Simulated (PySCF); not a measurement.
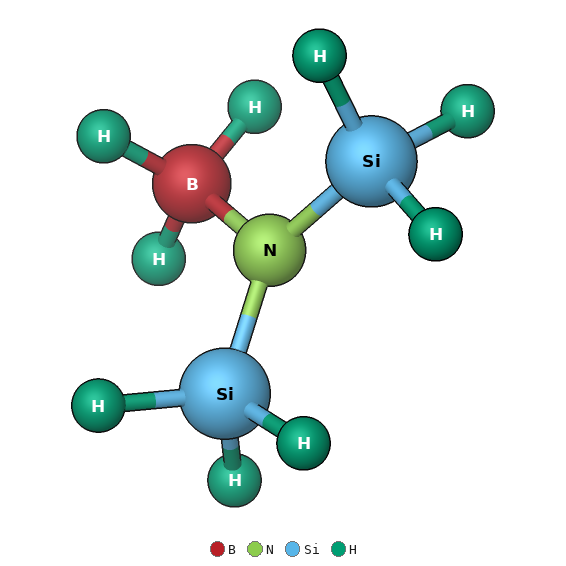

State: charge −1, singlet. The geometry was computed by an optimisation with GFN2-xTB. No frequency run is at hand to confirm it as a minimum. Properties computed with CAM-B3LYP/def2-SVPD, gas phase (PySCF 2.14.0).

Question: Give the mean static polarisability at this level.

Answer: 91.2 bohr³.

Question: What is the HOMO energy (Kohn–Sham orbital)?

Answer: −3.13 eV.

The geometry is semi-empirical. Around B, Si such bond lengths and angles can be off by a tenth of an ångström or more and by several degrees, and values that hang on the shape move with them.

Timing: the TDDFT CAM-B3LYP/def2-SVPD run behind this (13 atoms in its input) took 38 s (wall time) on one thread of AMD EPYC, with a peak memory of 0.72 GiB. The host was shared with other jobs, which can slow a run.
